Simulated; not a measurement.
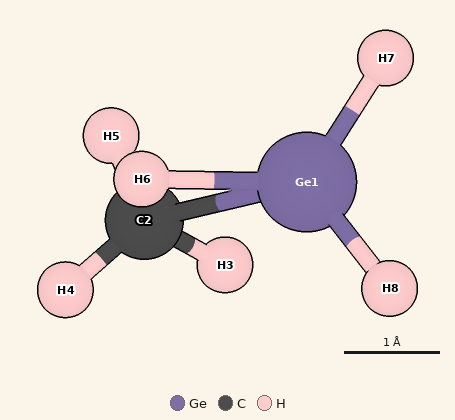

**Figure 1.** The input geometry (ball-and-stick view, seen at a tilt; atoms are numbered from 1 in the order of the input). Sticks mark near contacts.

**Run report: CH6Ge, geometry relaxation**

The run: geometry relaxation of CH6Ge. Method and program: RKS PBE0-D4/def2-SVP.

The input holds or restrains some coordinates. It belongs to a series of runs on one base structure; here: pulled along the bonds that form and break, towards end B. Figures and captions count atoms from 1; the log counts them from 0 in places.

The program's output:
```
The last accepted step is kept in [file] (removed where the run ends without a failure and the disk answers)
Engine: dft, aarch64-unknown-linux-gnu
Functional definition: PBE0
  parameter a = 0.25
  parameter kappa = 0.804
  parameter beta = 0.06672455060314922
  exchange = (1 - a)*pbe_x(kappa = kappa, mu = beta*pi^2/3) + a*exact_x
  correlation = pbe_c(beta = beta)
837 factors; integrals over basis functions are off by at most 3.2e-4 eV
mean field evaluation 1: about -57627.2439 eV, gradient 4.3e1 eV
mean field evaluation 2: about -57620.4619 eV, gradient 6.2e1 eV
mean field evaluation 4: about -57631.9245 eV, gradient 3.3e0 eV
mean field evaluation 8: about -57631.9753 eV, gradient 9.0e-2 eV
mean field evaluation 16: about -57631.9753 eV, gradient 6.2e-5 eV
mean field -57631.97534041 eV, -2117.9360294040 hartree, gradient 6.2e-5 eV, S^2 0.000000; 0 other end points of the search recorded, 0 dependent functions left out
the calculation of the forces begins
reference -57631.97536536 eV, -2117.9360303211 hartree; 22, 22 occupied and 54, 54 virtual orbitals, 837 factors
relax step   1: F+E_penalty+E_count = -57632.05881003 eV  Δ(F+E_penalty+E_count) = +0.000e0 eV  max|allowed force component| = 2.205e0 eV/Å  E_restraint = 32.58916054 eV  max|allowed force component, restraints' pulls added| = 4.451e1 eV/Å  Δτ_max = 0.0000 Å  (25 SCF iters, accepted)
  distance C 1 - H 5 = 1.5255 Å
  distance Ge 0 - C 1 = 2.1600 Å
  distance Ge 0 - H 5 = 1.7501 Å
these checks for a lower state are left out or cut short: starts, cluster_reference, orbital_swaps, neighbouring_geometries, increment
837 factors; integrals over basis functions are off by at most 3.6e-4 eV
mean field -57631.30380251 eV, -2117.9113508415 hartree, gradient 6.5e-5 eV, S^2 0.000000; 0 other end points of the search recorded, 0 dependent functions left out
[... from here on the field's lines of each further geometry are left out, up to the last ...]
relax step   2: F+E_penalty+E_count = -57631.39729773 eV  Δ(F+E_penalty+E_count) = +6.615e-1 eV  max|allowed force component| = 3.410e0 eV/Å  E_restraint = 18.58205253 eV  max|allowed force component, restraints' pulls added| = 3.112e1 eV/Å  Δτ_max = 0.1949 Å  (32 SCF iters, accepted)
relax step   3: F+E_penalty+E_count = -57630.85508726 eV  Δ(F+E_penalty+E_count) = +5.422e-1 eV  max|allowed force component| = 3.484e0 eV/Å  E_restraint = 8.19510024 eV  max|allowed force component, restraints' pulls added| = 1.895e1 eV/Å  Δτ_max = 0.1949 Å  (36 SCF iters, accepted)
relax step   4: F+E_penalty+E_count = -57631.22915213 eV  Δ(F+E_penalty+E_count) = -3.741e-1 eV  max|allowed force component| = 3.650e0 eV/Å  E_restraint = 1.96281677 eV  max|allowed force component, restraints' pulls added| = 9.896e0 eV/Å  Δτ_max = 0.1947 Å  (36 SCF iters, accepted)
relax step   5: F+E_penalty+E_count = -57632.45483080 eV  Δ(F+E_penalty+E_count) = -1.226e0 eV  max|allowed force component| = 3.986e0 eV/Å  E_restraint = 0.13546316 eV  max|allowed force component, restraints' pulls added| = 4.914e0 eV/Å  Δτ_max = 0.1945 Å  (34 SCF iters, accepted)
relax step   6: F+E_penalty+E_count = -57633.78237411 eV  Δ(F+E_penalty+E_count) = -1.328e0 eV  max|allowed force component| = 2.865e0 eV/Å  E_restraint = 0.00229410 eV  max|allowed force component, restraints' pulls added| = 3.200e0 eV/Å  Δτ_max = 0.1950 Å  (29 SCF iters, accepted)
relax step   7: F+E_penalty+E_count = -57634.61699520 eV  Δ(F+E_penalty+E_count) = -8.346e-1 eV  max|allowed force component| = 9.902e-1 eV/Å  E_restraint = 0.05913057 eV  max|allowed force component, restraints' pulls added| = 2.031e0 eV/Å  Δτ_max = 0.1948 Å  (27 SCF iters, accepted)
relax step   8: F+E_penalty+E_count = -57634.99564340 eV  Δ(F+E_penalty+E_count) = -3.786e-1 eV  max|allowed force component| = 4.259e-1 eV/Å  E_restraint = 0.02909297 eV  max|allowed force component, restraints' pulls added| = 1.463e0 eV/Å  Δτ_max = 0.1948 Å  (26 SCF iters, accepted)
relax step   9: F+E_penalty+E_count = -57635.05125637 eV  Δ(F+E_penalty+E_count) = -5.561e-2 eV  max|allowed force component| = 3.842e-1 eV/Å  E_restraint = 0.00126353 eV  max|allowed force component, restraints' pulls added| = 2.939e-1 eV/Å  Δτ_max = 0.1859 Å  (26 SCF iters, accepted)
the calculation of the forces begins
reference -57634.97038870 eV, -2118.0460953986 hartree; 22, 22 occupied and 54, 54 virtual orbitals, 837 factors
relax step  10: F+E_penalty+E_count = -57635.05592977 eV  Δ(F+E_penalty+E_count) = -4.673e-3 eV  max|allowed force component| = 1.631e-1 eV/Å  E_restraint = 0.00042527 eV  max|allowed force component, restraints' pulls added| = 2.822e-2 eV/Å  Δτ_max = 0.0380 Å  (24 SCF iters, accepted)
  distance C 1 - H 5 = 1.1056 Å
  distance Ge 0 - C 1 = 3.1571 Å
  distance Ge 0 - H 5 = 2.7492 Å
```

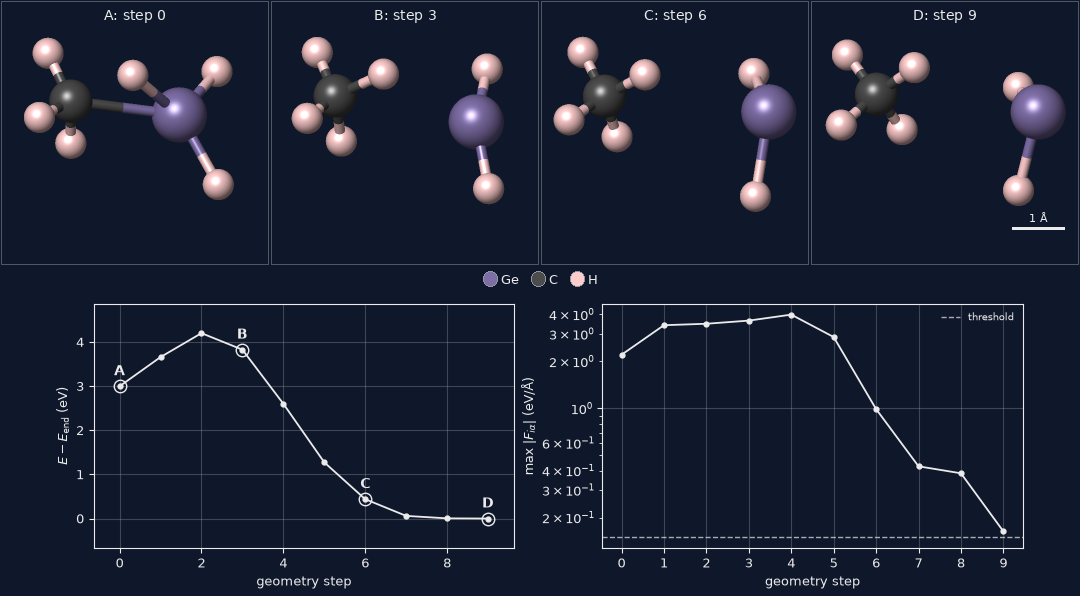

**Figure 2.** Frames of the restrained relaxation (ball-and-stick view, seen at a tilt) above the curves, on which the letters mark them (the first geometry is step 0 here and step 1 in the log).

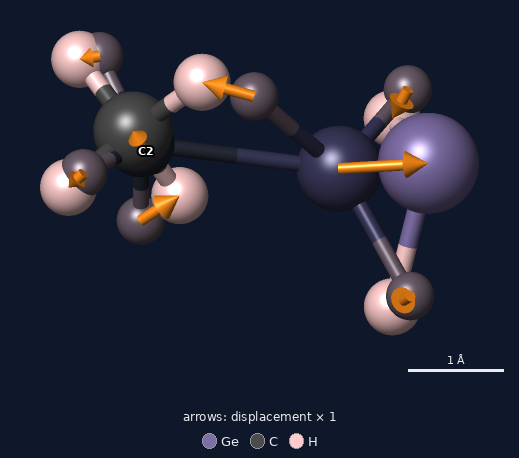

**Figure 3.** Start (faint) and end (solid) with the displacements as orange arrows, at true length (ball-and-stick view, seen at a tilt). The two geometries are laid on each other by the best rigid fit. After 9 geometry steps the energy has fallen by 2.997 eV. The largest force component goes from 2.2 to 0.16 eV/Å. The atom that moves furthest after the best rigid fit is Ge1 (0.97 Å). By element the largest moves are Ge 0.97 Å, H 0.57 Å, C 0.22 Å. Among the contacts that change: Ge1–H6 1.750 → 2.749 Å, Ge1–C2 2.160 → 3.157 Å, C2–H6 1.526 → 1.106 Å, Ge1–H7 1.549 → 1.596 Å. New bonds form: C2–H6 (1.53 → 1.11 Å). Bonds break: Ge1–C2 (2.16 → 3.16 Å), Ge1–H6 (1.75 → 2.75 Å). Among the angles that change: H7–Ge1–H8 109.5° → 90.9°. (Atoms are counted from 1 in the order of the input.)

```
837 factors; integrals over basis functions are off by at most 7.5e-4 eV
mean field -57634.97036302 eV, -2118.0460944548 hartree, gradient 6.4e-5 eV, S^2 0.000000; 1 other end points of the search recorded, 0 dependent functions left out
the calculation of the forces begins
reference -57634.97038870 eV, -2118.0460953986 hartree; 22, 22 occupied and 54, 54 virtual orbitals, 837 factors
Total energy: -57635.05595545 eV, -2118.0492399189 hartree
Atom 0 at    -0.155078    -0.066850    -0.940736 Å, force     0.062453    -0.005340     0.080453 eV/Å
Atom 1 at     1.472406     0.030087     1.762783 Å, force     0.000800     0.001614    -0.163115 eV/Å
Atom 2 at     0.396627    -0.188959     1.654455 Å, force    -0.000938     0.003965    -0.017700 eV/Å
Atom 3 at     1.937698    -0.797078     2.314182 Å, force     0.006286     0.000829    -0.008014 eV/Å
Atom 4 at     1.581930     0.971993     2.314864 Å, force     0.005510     0.001083    -0.004167 eV/Å
Atom 5 at     1.976976     0.128097     0.783901 Å, force    -0.074741    -0.009611     0.102135 eV/Å
Atom 6 at    -0.974021     1.098514    -0.220551 Å, force    -0.001854     0.007642     0.005905 eV/Å
Atom 7 at    -1.024037    -1.175805    -0.187698 Å, force     0.002483    -0.000183     0.004503 eV/Å
Dipole moment:     0.080802     0.006394     0.125210 e Å
```

Trajectory as extended XYZ (Å, eV, eV/Å), 10 frames, from step=1 to step=10:
```
8
Properties=species:S:1:pos:R:3:forces:R:3 step=1 energy=-57632.05881
Ge    0.0000    0.0000    0.0000    2.1722   0.0929  -1.9247
C     1.2381    0.0000    1.7699   -2.0351   0.2967   2.2052
H     0.2385   -0.3092    2.1404    0.9789   0.0465   1.4519
H     2.0057   -0.7111    2.1404   -0.2839  -0.0277  -0.9893
H     1.4701    1.0203    2.1404   -0.3098  -0.3344  -0.3646
H     1.7201    0.0000    0.3225   -1.6265  -0.0752  -1.9201
H    -0.7300    1.2648   -0.5162    0.5986  -0.0223   0.7479
H    -0.7300   -1.2648   -0.5162    0.5055   0.0235   0.7938
8
Properties=species:S:1:pos:R:3:forces:R:3 step=2 energy=-57631.39730
Ge   -0.1551    0.0004   -0.1181    3.4104  -0.0568  -0.2851
C     1.2950    0.0013    1.8086   -2.5477   0.4734  -0.5165
H     0.2511   -0.3074    2.1463    1.3896   0.2064   0.1465
H     2.0125   -0.7168    2.1397    0.7418  -0.8082  -0.0259
H     1.4717    1.0229    2.1413    0.1073   0.1816  -0.0079
H     1.8039   -0.0004    0.3960   -2.6434  -0.0243   0.0533
H    -0.7330    1.2729   -0.5165   -0.1894   1.4146   0.3084
H    -0.7335   -1.2729   -0.5162   -0.2685  -1.3866   0.3271
8
Properties=species:S:1:pos:R:3:forces:R:3 step=3 energy=-57630.85509
Ge   -0.3047   -0.0007   -0.2430    3.4838  -0.1118  -0.4216
C     1.3686    0.0050    1.8237   -2.6748   0.8284  -3.0662
H     0.2678   -0.3038    2.1369    1.7616   0.3320  -1.0402
H     2.0251   -0.7271    2.1451    1.6313  -1.6334   1.1816
H     1.4761    1.0266    2.1428    0.5007   0.5284   0.4089
H     1.8603   -0.0001    0.5097   -2.7383   0.0693   2.2138
H    -0.7398    1.2930   -0.5171   -0.9461   2.8050   0.3834
H    -0.7410   -1.2929   -0.5169   -1.0183  -2.8178   0.3403
8
Properties=species:S:1:pos:R:3:forces:R:3 step=4 energy=-57631.22915
Ge   -0.4312   -0.0031   -0.3910    3.6497   0.0121  -1.2347
C     1.4414    0.0141    1.8093   -2.6759   0.3951  -3.2834
H     0.2941   -0.2977    2.1099    2.1555   0.4044  -1.5111
H     2.0486   -0.7495    2.1681    1.4047  -1.3314   1.7383
H     1.4859    1.0345    2.1502    0.7281   0.4625   0.6367
H     1.8933    0.0026    0.6540   -2.1764   0.1814   2.2438
H    -0.7587    1.3376   -0.5090   -1.5123   2.9052   0.7381
H    -0.7609   -1.3385   -0.5102   -1.5733  -3.0293   0.6723
8
Properties=species:S:1:pos:R:3:forces:R:3 step=5 energy=-57632.45483
Ge   -0.4615   -0.0037   -0.5832    3.9861  -0.0410  -2.3627
C     1.4741    0.0177    1.8011   -2.1824  -0.3042  -0.5754
H     0.3515   -0.2871    2.0633    1.8016   0.2801  -1.3623
H     2.0711   -0.7744    2.2176    0.5737  -0.1135   1.2505
H     1.5043    1.0426    2.1682    0.7578   0.0576   0.5597
H     1.8980    0.0104    0.7650   -1.2336   0.1373   0.0082
H    -0.8107    1.4135   -0.4737   -1.8425   1.0998   1.2572
H    -0.8142   -1.4189   -0.4772   -1.8607  -1.1161   1.2248
8
Properties=species:S:1:pos:R:3:forces:R:3 step=6 energy=-57633.78237
Ge   -0.3809   -0.0050   -0.7607    2.8647   0.0047  -2.1229
C     1.4663    0.0119    1.8157   -0.6602  -0.1177  -0.2120
H     0.3980   -0.2827    2.0189    0.5848  -0.0246  -0.8900
H     2.0818   -0.7702    2.2612    0.2464   0.2282   0.8781
H     1.5276    1.0395    2.1905    0.5851  -0.1311   0.4350
H     1.8945    0.0130    0.7947   -0.9519   0.0750  -0.3359
H    -0.8853    1.4267   -0.4174   -1.3221  -0.2132   1.1279
H    -0.8895   -1.4331   -0.4218   -1.3468   0.1788   1.1200
8
Properties=species:S:1:pos:R:3:forces:R:3 step=7 energy=-57634.61699
Ge   -0.2603   -0.0050   -0.9137    0.7112  -0.0111  -0.4670
C     1.4572    0.0080    1.8112    0.5293   0.0179   0.0239
H     0.4110   -0.2879    1.9605   -0.1387  -0.1572  -0.6135
H     2.0826   -0.7512    2.3053   -0.0421   0.3187   0.4924
H     1.5497    1.0283    2.2103    0.3097  -0.1934   0.2447
H     1.9087    0.0156    0.8004   -0.7948   0.0334  -0.2823
H    -0.9652    1.3686   -0.3441   -0.2823  -0.9902   0.3055
H    -0.9713   -1.3764   -0.3487   -0.2923   0.9818   0.2964
8
Properties=species:S:1:pos:R:3:forces:R:3 step=8 energy=-57634.99564
Ge   -0.1782   -0.0113   -0.9450   -0.0278  -0.0047   0.1029
C     1.4822    0.0103    1.7875   -0.0945  -0.1886   0.3219
H     0.4075   -0.2847    1.8017    0.4259   0.0489  -0.3149
H     2.0475   -0.7371    2.3738   -0.1855   0.2234   0.0573
H     1.5592    1.0117    2.2339    0.0907  -0.0881   0.0539
H     1.9721    0.0297    0.8022   -0.3329   0.0211  -0.2248
H    -1.0327    1.1971   -0.2811    0.0682  -0.4111   0.0051
H    -1.0451   -1.2157   -0.2917    0.0558   0.3990  -0.0014
8
Properties=species:S:1:pos:R:3:forces:R:3 step=9 energy=-57635.05126
Ge   -0.1562   -0.0526   -0.9242    0.2079  -0.0803  -0.0813
C     1.4793    0.0264    1.7690   -0.1544   0.0026  -0.3842
H     0.4064   -0.2156    1.6292    0.1356   0.0392   0.1322
H     1.9515   -0.7799    2.3421   -0.0145  -0.0404   0.0281
H     1.5683    0.9854    2.2943   -0.0326  -0.0121   0.0081
H     1.9879    0.1048    0.7903   -0.0011   0.0112   0.1367
H    -0.9855    1.0921   -0.2154   -0.0955   0.1725   0.1027
H    -1.0393   -1.1606   -0.2041   -0.0453  -0.0927   0.0579
8
Properties=species:S:1:pos:R:3:forces:R:3 step=10 energy=-57635.05593
Ge   -0.1551   -0.0669   -0.9407    0.0625  -0.0053   0.0805
C     1.4724    0.0301    1.7628    0.0008   0.0016  -0.1631
H     0.3966   -0.1890    1.6545   -0.0009   0.0040  -0.0177
H     1.9377   -0.7971    2.3142    0.0063   0.0008  -0.0080
H     1.5819    0.9720    2.3149    0.0055   0.0011  -0.0042
H     1.9770    0.1281    0.7839   -0.0747  -0.0096   0.1021
H    -0.9740    1.0985   -0.2206   -0.0019   0.0076   0.0059
H    -1.0240   -1.1758   -0.1877    0.0025  -0.0002   0.0045
```

This output came from the following input.

The input:
```yaml
crystal:
  periodic: [false, false, false]
  atoms:
    - { symbol: Ge, position_ang: [0.0, 0.0, 0.0] }
    - { symbol: C, position_ang: [1.2381, 0.0, 1.7699] }
    - { symbol: H, position_ang: [0.2385, -0.3092, 2.1404] }
    - { symbol: H, position_ang: [2.0057, -0.7111, 2.1404] }
    - { symbol: H, position_ang: [1.4701, 1.0203, 2.1404] }
    - { symbol: H, position_ang: [1.7201, 0.0, 0.3225] }
    - { symbol: H, position_ang: [-0.73, 1.2648, -0.5162] }
    - { symbol: H, position_ang: [-0.73, -1.2648, -0.5162] }
basis:
  gaussian: { orbitals: def2-SVP }
hamiltonian:
  xc: pbe0
  dispersion: d4
relax:
  f_tol: 0.15
  max_steps: 25
  restrain:
    - { distance: [1, 5], at: 1.11, k: 30.0 }
    - { distance: [0, 1], at: 3.16, k: 30.0 }
    - { distance: [0, 5], at: 2.75, k: 30.0 }
```

Launched with:
```bash
dft run input.yaml --threads 1 --pin off --max-ram 2048MiB --backend cpu --events-out ev --progress --plain --runs-dir out
```

Results in brief:

- outcome: converged under the restraints of the input
- total energy: −57635.0560 eV
- mean-field energy: −57634.9704 eV
- largest force (length of the vector) at the end, held atoms and coordinates included: 0.163 eV/Å
- hardware: 1 thread of Arm Neoverse V1, 24 GiB of memory available, shared host
- wall time: 28 s
- peak memory: 0.17 GiB
